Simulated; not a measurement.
Run report: Fe3Co, geometry relaxation (part 1 of 2)

Fe3Co (P1, 8 atoms in the cell), computed with DFT PBE, scalar-relativistic, plane waves, PAW.

The structure was made by a generator, so it may or may not be a known phase. The run did not end well. Figures and captions count atoms from 1; the log counts them from 0 in places.

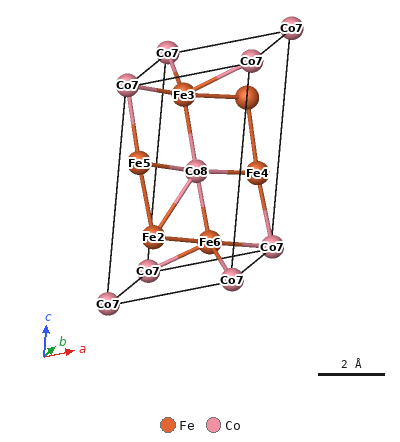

The input geometry (ball-and-stick view of the cell of the calculation, set on other vectors, seen slightly off an axis; atoms are numbered from 1 in the order of the input).

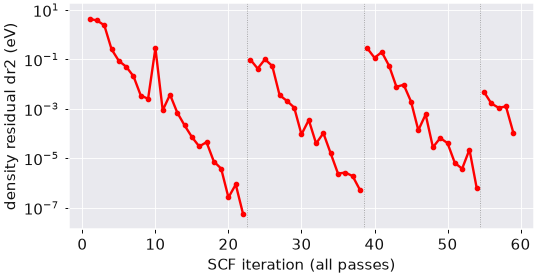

Convergence of the self-consistent field: density residual dr2 against the SCF iteration. Dotted lines part the SCF passes that the log prints in full.

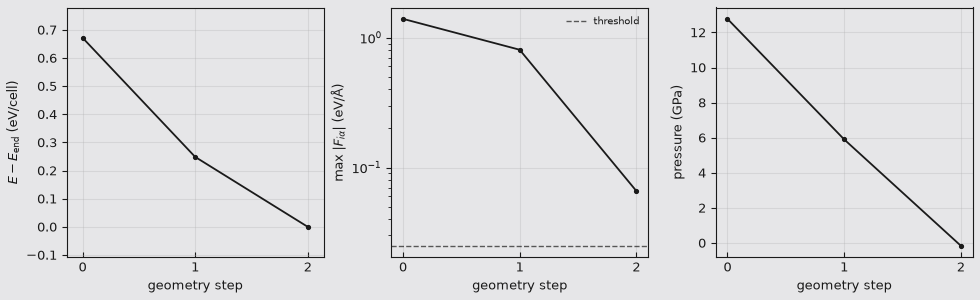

Progress of the relaxation, step by step (the first geometry is step 0 here and step 1 in the log).

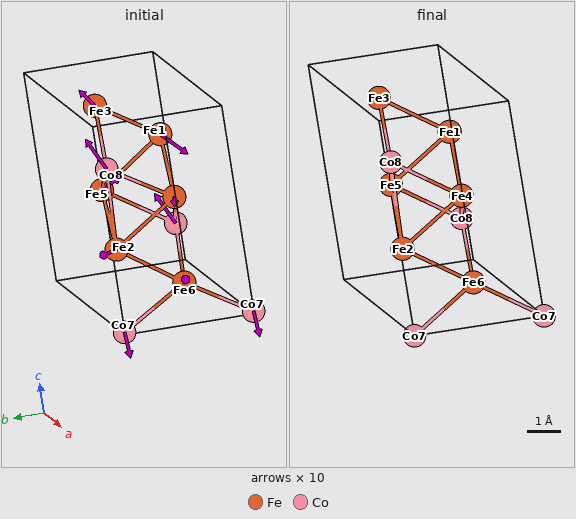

Before (left) and after (right) the relaxation, at one scale (ball-and-stick view of the reduced cell, seen at an oblique angle). The pink arrows give the displacements (without the part carried along by the change of the cell), magnified 10 times. The run was cut off at its time limit before the relaxation converged, so the last structure is only a point on the way. After 2 geometry steps the energy has fallen by 0.672 eV per cell of the calculation. Largest force component: 1.4 eV/Å at the start, 0.066 eV/Å at the end. Pressure: 12.77 GPa at the start and −0.16 GPa at the end. The largest move relative to the cell is that of Co8, 0.12 Å. By element the largest moves are Co 0.12 Å, Fe 0.11 Å. The volume changes by +5.2 %, with a 3.928 → 4.024 Å (+2.4 %), b 4.019 → 4.031 Å (+0.3 %), c 6.738 → 6.968 Å (+3.4 %), α 91.0° → 90.0°, β 106.0° → 106.8°, γ 119.2° → 120.0°. Among the contacts that change: Fe1–Fe3 2.246 → 2.472 Å, Fe2–Fe6 2.258 → 2.468 Å, Fe2–Co8 2.632 → 2.841 Å, Fe6–Co8 2.258 → 2.464 Å. The space group (tolerance 0.01 Å) goes from P1 (No. 1) to Cm (No. 8). (Atoms are counted from 1 in the order of the input.)

The input that produced these results follows, with the program's output.

**Input**
```yaml
crystal:
  lattice:
    - [0.0335603522, 2.8722769486, 2.811351032]
    - [2.829686686, 2.8534587652, 0.0523785356]
    - [-2.7609877455, 5.5858400542, -2.686197541]
  atoms:
    - { symbol: Fe, position: [0.7301381525, 0.776333941, 0.7562356965], spin: 2.63 }
    - { symbol: Fe, position: [0.2294427376, 0.2501356969, 0.2453114492], spin: 2.63 }
    - { symbol: Fe, position: [0.3855345925, 0.3624143385, 0.8687932573], spin: 2.91 }
    - { symbol: Fe, position: [0.8715916991, 0.8725297763, 0.3794798807], spin: 2.91 }
    - { symbol: Fe, position: [0.1412162686, 0.1316188188, 0.6246773675], spin: 2.91 }
    - { symbol: Fe, position: [0.6460197124, 0.6126559797, 0.1317957251], spin: 2.91 }
    - { symbol: Co, position: [-0.0230115714, 0.0106124443, 1.0075721954], spin: 2.01 }
    - { symbol: Co, position: [0.5190684088, 0.4836990044, 0.4861344283], spin: 2.01 }
basis:
  ecutwfc: 420
kpoints:
  mp_grid: { grid: [6, 6, 6] }
hamiltonian:
  xc: pbe
scf:
  occupations: { method: gaussian, width: 0.2 }
  lower_state_search: "off"
output:
  forces: true
  stress: true
  eigenvalues: true
  populations: true
magnetization:
  spin_polarized: true
relax:
  adjacent_minimum: "off"
  f_tol: 0.025
  max_steps: 60
  cell: { stress_tol: 0.25 }
```

Launched with:
```bash
dft run input.yaml --threads 4 --pin off --max-ram 8192MiB --backend cpu --events-out ev --progress --plain --runs-dir out
```

**Output**
```
Engine: dft, x86_64-unknown-linux-gnu
Pseudopotentials: kind: paw
Pseudopotential: Fe, paw, valence charge 16, recommended cutoff 420 eV (normal), Fe.paw
Pseudopotential: Co, paw, valence charge 17, recommended cutoff 420 eV (normal), Co.paw
Functional definition: PBE
  parameter kappa = 0.804
  parameter beta = 0.06672455060314922
  exchange = pbe_x(kappa = kappa, mu = beta*pi^2/3)
  correlation = pbe_c(beta = beta)
Crystal: 8 atoms, lattice volume = 87.736 Å³
Basis set: ecut = 420 eV, 1733 PW (Γ), exchange–correlation on 54×54×96 points (8 copies of the dense FFT grid, shifted against one another)
Bands: 91, of which v1, the nominal top of the filled ones, is band 65 counted from 1 (64 counted from 0)
Symmetry: 1 space group operations
Space group: P1 (ITA 1), of the structure as read, at distance tolerance 4.4e-5 Å
Magnetic group: BNS 1.1 (UNI 1), of the structure as read, at distance tolerance 4.4e-5 Å
k-points: 112 of 216 (time reversal used)
Non-local potential: Fe, projectors of the file, l = 0: 3, l = 1: 2, l = 2: 3, l = 3: 1
Non-local potential: Co, projectors of the file, l = 0: 3, l = 1: 2, l = 2: 3, l = 3: 1
PAW form: soft (Blöchl's): semilocal exchange-correlation on the pseudo side does not see the compensation charge
PAW one-centre angular grid: Fe, 590 points (default); XC on 64 Gauss nodes
PAW one-centre angular grid: Co, 590 points (default); XC on 64 Gauss nodes
Initial density: superposition of atomic densities (chi_scale 0.1, normalization cell)
Starting moments: Σ|m| = 20.92 μB on 8 of 8 sites
Initial wavefunctions: pseudopotential atomic-orbital guess
Functional: x = pbe(κ = 0.804, μ = 0.2195149727645171), c = pbe(β = 0.06672455060314922)
SCF iter   1: F=—  HF=-37134.045896 eV  |F-HF|=—  |Δ(HF+E_count)|=         —  Δρ=5.21e-2 (↑4.30e-2 ↓5.21e-2)  dr2=4.31e0  dr2_m=6.28e-1  M=18.184 μB ∫|m|=18.320 μB  β_m=0.30  ethr=3.10e-3  ⟨swp⟩=4.9  Hψ=62297  notcnv=0  defer=396
preconditioner: auto → Kerker (q_TF=auto, 2.913 Å⁻¹)  [metal: Δε(μ)=0.003 eV  Ē_g=8.690 eV  σ=0.200 eV  W_gap=0.01  n_scr=28 (ndim 8)  ℏωp=32.2 eV  f_vac=0.000  D(μ)=5.67/eV (n_scr^D=60)]
spin=Collinear: Kerker preconditioning applied to the charge; magnetization (m = ρ↑ − ρ↓) channel mixes plain (no charge-response kernel on spin).
SCF iter   2: F=—  HF=-37134.451635 eV  |F-HF|=—  |Δ(HF+E_count)|=   4.06e-1  Δρ=5.47e-2 (↑2.97e-2 ↓5.47e-2)  dr2=3.70e0  dr2_m=5.16e-1  M=18.071 μB ∫|m|=18.344 μB  β_m=0.30  ethr=3.10e-3  ⟨swp⟩=2.0  Hψ=26601  notcnv=0  defer=2414
SCF iter   3: F=—  HF=-37134.665216 eV  |F-HF|=—  |Δ(HF+E_count)|=   2.14e-1  Δρ=4.05e-2 (↑1.91e-2 ↓4.05e-2)  dr2=2.38e0  dr2_m=2.53e-1  M=18.005 μB ∫|m|=18.395 μB  β_m=0.30  ethr=2.85e-3  ⟨swp⟩=2.2  Hψ=23061  notcnv=0  defer=2414
SCF iter   4: F=—  HF=-37134.649998 eV  |F-HF|=—  |Δ(HF+E_count)|=   1.52e-2  Δρ=1.89e-2 (↑8.98e-3 ↓1.89e-2)  dr2=2.52e-1  dr2_m=1.24e-1  M=18.017 μB ∫|m|=18.526 μB  β_m=0.30  ethr=1.83e-3  ⟨swp⟩=2.0  Hψ=23057  notcnv=0  defer=2422
SCF iter   5: F=—  HF=-37134.744189 eV  |F-HF|=—  |Δ(HF+E_count)|=   9.42e-2  Δρ=1.11e-2 (↑8.96e-3 ↓1.11e-2)  dr2=8.59e-2  dr2_m=5.83e-2  M=17.918 μB ∫|m|=18.513 μB  β_m=0.30  ethr=1.94e-4  ⟨swp⟩=1.7  Hψ=22621  notcnv=0  defer=2422
SCF iter   6: F=—  HF=-37134.818192 eV  |F-HF|=—  |Δ(HF+E_count)|=   7.40e-2  Δρ=8.71e-3 (↑8.71e-3 ↓8.19e-3)  dr2=4.99e-2  dr2_m=4.50e-2  M=17.885 μB ∫|m|=18.550 μB  β_m=0.30  ethr=6.61e-5  ⟨swp⟩=2.0  Hψ=28920  notcnv=0  defer=2420
SCF iter   7: F=—  HF=-37134.856318 eV  |F-HF|=—  |Δ(HF+E_count)|=   3.81e-2  Δρ=6.79e-3 (↑6.79e-3 ↓6.19e-3)  dr2=2.06e-2  dr2_m=2.82e-2  M=17.859 μB ∫|m|=18.582 μB  β_m=0.30  ethr=3.84e-5  ⟨swp⟩=1.0  Hψ=18513  notcnv=0  defer=2420
SCF iter   8: F=—  HF=-37134.873707 eV  |F-HF|=—  |Δ(HF+E_count)|=   1.74e-2  Δρ=5.00e-3 (↑5.00e-3 ↓4.27e-3)  dr2=3.39e-3  dr2_m=1.64e-2  M=17.841 μB ∫|m|=18.607 μB  β_m=0.30  ethr=1.59e-5  ⟨swp⟩=1.4  Hψ=18718  notcnv=0  defer=2420
Mixer restart at iter 8: flushing history
spin-set hold released at iteration 8 (site moments contracting): the magnetisation degrees of freedom join the quasi-Newton model from the next iteration; the mixer history was flushed
SCF iter   9: F=—  HF=-37134.885479 eV  |F-HF|=—  |Δ(HF+E_count)|=   1.18e-2  Δρ=4.07e-3 (↑4.07e-3 ↓3.22e-3)  dr2=2.54e-3  dr2_m=1.00e-2  M=17.826 μB ∫|m|=18.628 μB  β_m=0.65  ethr=2.61e-6  ⟨swp⟩=2.1  Hψ=24623  notcnv=0  defer=2420
SCF iter  10: F=—  HF=-37134.916685 eV  |F-HF|=—  |Δ(HF+E_count)|=   3.12e-2  Δρ=1.41e-2 (↑5.28e-3 ↓1.41e-2)  dr2=2.82e-1  dr2_m=1.96e-2  M=17.782 μB ∫|m|=18.680 μB  β_m=0.29  ethr=1.95e-6  ⟨swp⟩=2.7  Hψ=35534  notcnv=0  defer=2420  recentre
SCF iter  11: F=—  HF=-37134.901129 eV  |F-HF|=—  |Δ(HF+E_count)|=   1.56e-2  Δρ=1.59e-3 (↑1.43e-3 ↓1.59e-3)  dr2=8.65e-4  dr2_m=1.65e-3  M=17.791 μB ∫|m|=18.676 μB  β_m=0.46  ethr=1.95e-6  ⟨swp⟩=2.2  Hψ=34872  notcnv=0  defer=2418
SCF iter  12: F=—  HF=-37134.903452 eV  |F-HF|=—  |Δ(HF+E_count)|=   2.32e-3  Δρ=1.50e-3 (↑8.10e-4 ↓1.50e-3)  dr2=3.72e-3  dr2_m=3.67e-4  M=17.778 μB ∫|m|=18.702 μB  β_m=0.44  ethr=6.66e-7  ⟨swp⟩=2.0  Hψ=30585  notcnv=0  defer=2418
SCF iter  13: F=—  HF=-37134.903351 eV  |F-HF|=—  |Δ(HF+E_count)|=   1.01e-4  Δρ=5.75e-4 (↑4.96e-4 ↓5.75e-4)  dr2=6.90e-4  dr2_m=6.51e-5  M=17.778 μB ∫|m|=18.706 μB  β_m=0.42  ethr=6.66e-7  ⟨swp⟩=2.0  Hψ=25795  notcnv=0  defer=2418
SCF iter  14: F=—  HF=-37134.903325 eV  |F-HF|=—  |Δ(HF+E_count)|=   2.64e-5  Δρ=3.05e-4 (↑2.17e-4 ↓3.05e-4)  dr2=2.11e-4  dr2_m=1.86e-5  M=17.779 μB ∫|m|=18.710 μB  β_m=0.42  ethr=5.31e-7  ⟨swp⟩=1.0  Hψ=18003  notcnv=0  defer=2418
SCF iter  15: F=—  HF=-37134.903311 eV  |F-HF|=—  |Δ(HF+E_count)|=   1.38e-5  Δρ=2.32e-4 (↑1.45e-4 ↓2.32e-4)  dr2=7.17e-5  dr2_m=8.61e-6  M=17.778 μB ∫|m|=18.710 μB  β_m=0.54  ethr=1.63e-7  ⟨swp⟩=1.1  Hψ=17979  notcnv=0  defer=2418
SCF iter  16: F=—  HF=-37134.903314 eV  |F-HF|=—  |Δ(HF+E_count)|=   2.32e-6  Δρ=1.35e-4 (↑9.59e-5 ↓1.35e-4)  dr2=2.99e-5  dr2_m=2.27e-6  M=17.779 μB ∫|m|=18.710 μB  β_m=0.52  ethr=5.52e-8  ⟨swp⟩=1.3  Hψ=22961  notcnv=0  defer=2418
SCF iter  17: F=—  HF=-37134.903316 eV  |F-HF|=—  |Δ(HF+E_count)|=   2.07e-6  Δρ=1.43e-4 (↑9.09e-5 ↓1.43e-4)  dr2=4.45e-5  dr2_m=1.80e-6  M=17.780 μB ∫|m|=18.711 μB  β_m=0.39  ethr=2.30e-8  ⟨swp⟩=2.0  Hψ=22706  notcnv=0  defer=2418
SCF iter  18: F=—  HF=-37134.903313 eV  |F-HF|=—  |Δ(HF+E_count)|=   2.37e-6  Δρ=6.64e-5 (↑3.51e-5 ↓6.64e-5)  dr2=7.33e-6  dr2_m=3.12e-7  M=17.780 μB ∫|m|=18.711 μB  β_m=0.39  ethr=2.30e-8  ⟨swp⟩=1.1  Hψ=17982  notcnv=0  defer=2418
SCF iter  19: F=—  HF=-37134.903313 eV  |F-HF|=—  |Δ(HF+E_count)|=   6.98e-9  Δρ=5.48e-5 (↑1.33e-5 ↓5.48e-5)  dr2=3.81e-6  dr2_m=4.59e-7  M=17.780 μB ∫|m|=18.711 μB  β_m=0.32  ethr=5.64e-9  ⟨swp⟩=1.0  Hψ=17958  notcnv=0  defer=2418
SCF iter  20: F=—  HF=-37134.903313 eV  |F-HF|=—  |Δ(HF+E_count)|=   1.95e-7  Δρ=1.58e-5 (↑9.24e-6 ↓1.58e-5)  dr2=2.58e-7  dr2_m=7.19e-8  M=17.780 μB ∫|m|=18.711 μB  β_m=0.54  ethr=2.93e-9  ⟨swp⟩=1.0  Hψ=17972  notcnv=0  defer=2418
SCF iter  21: F=—  HF=-37134.903313 eV  |F-HF|=—  |Δ(HF+E_count)|=   8.44e-8  Δρ=2.21e-5 (↑1.16e-5 ↓2.21e-5)  dr2=8.64e-7  dr2_m=5.94e-8  M=17.780 μB ∫|m|=18.711 μB  β_m=0.54  ethr=1.99e-10  ⟨swp⟩=2.0  Hψ=32587  notcnv=0  defer=2418
SCF iter  22: F=-37134.903313 eV  HF=-37134.903313 eV  |F-HF|=5.04e-8  |Δ(HF+E_count)|=   3.93e-8  Δρ=5.41e-6 (↑5.41e-6 ↓5.18e-6)  dr2=5.59e-8  dr2_m=9.60e-9  M=17.780 μB ∫|m|=18.711 μB  ethr=7.69e-11  ⟨swp⟩=8.4  Hψ=94527  notcnv=0
SCF 1 converged in 22 iterations: F = -37134.903313 eV  dr2 = 5.59e-8
  greatest PAW one-centre occupation: 1.002 electrons in one spin orbital (limit 2), on the Fe atom at site 0 (counted from 0), in its partial waves of l = 1
relax step   1: F+E_penalty+E_count = -37134.90331301 eV  Δ(F+E_penalty+E_count) = +0.000e0 eV  max|allowed force component| = 1.396e0 eV/Å  Δτ_max = 0.0000 Å  P = +12.775 GPa  Ω = 87.736 Å³  (22 SCF iters, dr2 threshold 1.00e-7 eV, accepted)
Crystal: 8 atoms, lattice volume = 89.993 Å³
Basis set: ecut = 420 eV, 1755 PW (Γ), exchange–correlation on 54×54×96 points (8 copies of the dense FFT grid, shifted against one another)
Initial density: handed on by an earlier stage of this run
Starting moments: Σ|m| = 20.92 μB on 8 of 8 sites; this step starts from the density that it was given
Initial wavefunctions: those handed on with the density
iter 1 solved again at ethr=7.45e-5 eV; its pass at ethr=3.10e-3 eV (dr2=9.68e-2 eV) is discarded
SCF iter   1: F=—  HF=-37135.319985 eV  |F-HF|=—  |Δ(HF+E_count)|=         —  Δρ=9.42e-3 (↑8.03e-3 ↓9.42e-3)  dr2=9.73e-2  dr2_m=4.31e-2  M=18.033 μB ∫|m|=19.045 μB  β_m=0.30  ethr=7.45e-5  ⟨swp⟩=1.1  Hψ=82769  notcnv=0
preconditioner: auto → Kerker (q_TF=auto, 2.901 Å⁻¹)  [metal: Δε(μ)=0.002 eV  Ē_g=8.549 eV  σ=0.200 eV  W_gap=0.01  n_scr=32 (ndim 8)  ℏωp=31.8 eV  f_vac=0.000  D(μ)=5.10/eV (n_scr^D=48)]
spin=Collinear: Kerker preconditioning applied to the charge; magnetization (m = ρ↑ − ρ↓) channel mixes plain (no charge-response kernel on spin).
SCF iter   2: F=—  HF=-37135.323330 eV  |F-HF|=—  |Δ(HF+E_count)|=   3.34e-3  Δρ=7.02e-3 (↑6.18e-3 ↓7.02e-3)  dr2=4.22e-2  dr2_m=2.38e-2  M=18.069 μB ∫|m|=19.081 μB  β_m=0.41  ethr=7.45e-5  ⟨swp⟩=1.0  Hψ=20384  notcnv=0
SCF iter   3: F=—  HF=-37135.329500 eV  |F-HF|=—  |Δ(HF+E_count)|=   6.17e-3  Δρ=8.01e-3 (↑3.85e-3 ↓8.01e-3)  dr2=9.96e-2  dr2_m=1.33e-2  M=18.069 μB ∫|m|=19.083 μB  β_m=0.35  ethr=3.24e-5  ⟨swp⟩=2.3  Hψ=31355  notcnv=0
SCF iter   4: F=—  HF=-37135.329234 eV  |F-HF|=—  |Δ(HF+E_count)|=   2.66e-4  Δρ=6.01e-3 (↑2.51e-3 ↓6.01e-3)  dr2=5.37e-2  dr2_m=5.76e-3  M=18.132 μB ∫|m|=19.151 μB  β_m=0.31  ethr=3.24e-5  ⟨swp⟩=1.6  Hψ=24977  notcnv=0
SCF iter   5: F=—  HF=-37135.327034 eV  |F-HF|=—  |Δ(HF+E_count)|=   2.20e-3  Δρ=1.61e-3 (↑9.55e-4 ↓1.61e-3)  dr2=3.56e-3  dr2_m=6.05e-4  M=18.143 μB ∫|m|=19.163 μB  β_m=0.35  ethr=3.24e-5  ⟨swp⟩=1.0  Hψ=20384  notcnv=0
SCF iter   6: F=—  HF=-37135.326747 eV  |F-HF|=—  |Δ(HF+E_count)|=   2.87e-4  Δρ=1.42e-3 (↑5.70e-4 ↓1.42e-3)  dr2=2.08e-3  dr2_m=4.16e-4  M=18.157 μB ∫|m|=19.182 μB  β_m=0.40  ethr=2.74e-6  ⟨swp⟩=1.5  Hψ=24862  notcnv=0
SCF iter   7: F=—  HF=-37135.326692 eV  |F-HF|=—  |Δ(HF+E_count)|=   5.47e-5  Δρ=9.23e-4 (↑5.57e-4 ↓9.23e-4)  dr2=1.12e-3  dr2_m=2.01e-4  M=18.163 μB ∫|m|=19.190 μB  β_m=0.43  ethr=1.60e-6  ⟨swp⟩=1.0  Hψ=20384  notcnv=0
SCF iter   8: F=—  HF=-37135.326706 eV  |F-HF|=—  |Δ(HF+E_count)|=   1.37e-5  Δρ=2.71e-4 (↑2.52e-4 ↓2.71e-4)  dr2=9.16e-5  dr2_m=3.21e-5  M=18.167 μB ∫|m|=19.197 μB  β_m=0.58  ethr=8.61e-7  ⟨swp⟩=1.0  Hψ=20384  notcnv=0
SCF iter   9: F=—  HF=-37135.326727 eV  |F-HF|=—  |Δ(HF+E_count)|=   2.10e-5  Δρ=3.96e-4 (↑2.78e-4 ↓3.96e-4)  dr2=3.51e-4  dr2_m=1.71e-5  M=18.168 μB ∫|m|=19.199 μB  β_m=0.58  ethr=7.05e-8  ⟨swp⟩=2.0  Hψ=26716  notcnv=0
SCF iter  10: F=—  HF=-37135.326716 eV  |F-HF|=—  |Δ(HF+E_count)|=   1.10e-5  Δρ=1.50e-4 (↑7.98e-5 ↓1.50e-4)  dr2=3.93e-5  dr2_m=3.13e-6  M=18.170 μB ∫|m|=19.202 μB  β_m=0.54  ethr=7.05e-8  ⟨swp⟩=2.0  Hψ=25756  notcnv=0
SCF iter  11: F=—  HF=-37135.326720 eV  |F-HF|=—  |Δ(HF+E_count)|=   3.97e-6  Δρ=2.22e-4 (↑1.23e-4 ↓2.22e-4)  dr2=1.03e-4  dr2_m=3.64e-6  M=18.170 μB ∫|m|=19.202 μB  β_m=0.54  ethr=3.02e-8  ⟨swp⟩=2.2  Hψ=29322  notcnv=0
SCF iter  12: F=—  HF=-37135.326714 eV  |F-HF|=—  |Δ(HF+E_count)|=   5.54e-6  Δρ=1.02e-4 (↑4.18e-5 ↓1.02e-4)  dr2=1.57e-5  dr2_m=1.64e-6  M=18.171 μB ∫|m|=19.203 μB  β_m=0.45  ethr=3.02e-8  ⟨swp⟩=1.4  Hψ=23175  notcnv=0
SCF iter  13: F=—  HF=-37135.326713 eV  |F-HF|=—  |Δ(HF+E_count)|=   8.67e-7  Δρ=3.77e-5 (↑2.79e-5 ↓3.77e-5)  dr2=2.39e-6  dr2_m=2.92e-7  M=18.171 μB ∫|m|=19.202 μB  β_m=0.49  ethr=1.21e-8  ⟨swp⟩=1.0  Hψ=20384  notcnv=0
SCF iter  14: F=—  HF=-37135.326714 eV  |F-HF|=—  |Δ(HF+E_count)|=   1.46e-7  Δρ=5.11e-5 (↑1.09e-5 ↓5.11e-5)  dr2=2.62e-6  dr2_m=4.26e-7  M=18.171 μB ∫|m|=19.203 μB  β_m=0.61  ethr=1.84e-9  ⟨swp⟩=1.0  Hψ=20384  notcnv=0
SCF iter  15: F=—  HF=-37135.326714 eV  |F-HF|=—  |Δ(HF+E_count)|=   1.47e-7  Δρ=3.17e-5 (↑1.77e-5 ↓3.17e-5)  dr2=1.90e-6  dr2_m=5.71e-8  M=18.171 μB ∫|m|=19.203 μB  β_m=0.49  ethr=1.84e-9  ⟨swp⟩=1.3  Hψ=21398  notcnv=0
SCF iter  16: F=-37135.326713 eV  HF=-37135.326714 eV  |F-HF|=5.09e-7  |Δ(HF+E_count)|=   9.63e-8  Δρ=1.49e-5 (↑8.84e-6 ↓1.49e-5)  dr2=5.27e-7  dr2_m=2.45e-8  M=18.171 μB ∫|m|=19.203 μB  ethr=6.15e-10  ⟨swp⟩=2.2  Hψ=57075  notcnv=0
SCF 2 converged in 16 iterations: F = -37135.326713 eV  dr2 = 5.27e-7
relax step   2: F+E_penalty+E_count = -37135.32671314 eV  Δ(F+E_penalty+E_count) = -4.234e-1 eV  max|allowed force component| = 8.073e-1 eV/Å  Δτ_max = 0.0441 Å  P = +5.903 GPa  Ω = 89.993 Å³  energy of the carried Pulay correction = -1.856e-3 eV  (16 SCF iters, dr2 threshold 8.00e-7 eV, accepted)
Crystal: 8 atoms, lattice volume = 92.333 Å³
Basis set: ecut = 420 eV, 1779 PW (Γ), exchange–correlation on 54×54×96 points (8 copies of the dense FFT grid, shifted against one another)
iter 1 solved again at ethr=2.15e-4 eV; its pass at ethr=3.10e-3 eV (dr2=2.80e-1 eV) is discarded
```

The PBE cell relaxation behind this (8 atoms in its input) was stopped at its time limit after 9.4 min of wall time on 4 threads of AMD EPYC (Zen 3), with a peak memory of 1.5 GiB. The host was shared with other jobs. The program was a development build.
